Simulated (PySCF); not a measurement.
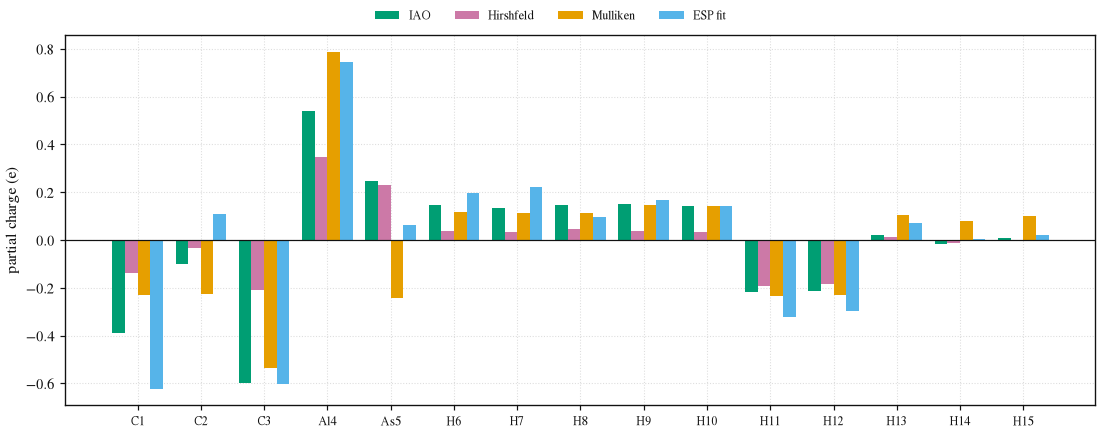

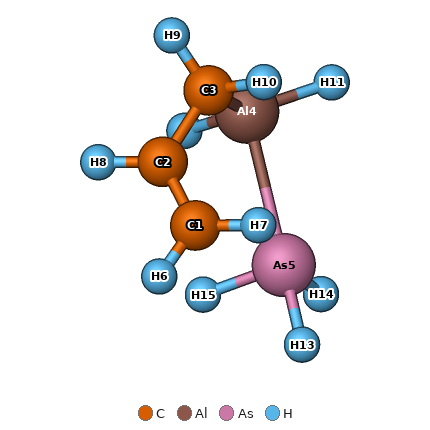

Atomic charges of C₃H₁₀AlAs, singlet by 4 schemes, PBE0/pcSseg-1 in PySCF, at a GFN2-xTB geometry (no frequency check).

Q: On which atom do the schemes disagree most?

A: On C1 and As5 alike; for As5: IAO 0.25, Hirshfeld 0.23, Mulliken −0.24, ESP fit 0.06 e.

Q: Which scheme gives the smallest charges overall?

A: Hirshfeld: mean absolute charge Hirshfeld 0.10, IAO 0.20, Mulliken 0.23, ESP fit 0.25 e.

Note: the tight-binding geometry is rougher than a DFT one and adds to the error; one conformer of a flexible molecule.

Cost: the PBE0/pcSseg-1 NMR shielding run behind this (15 atoms in its input) took 30 s on one thread of Arm Neoverse V1, with a peak memory of 0.73 GiB. The host was shared, so the time is rough.
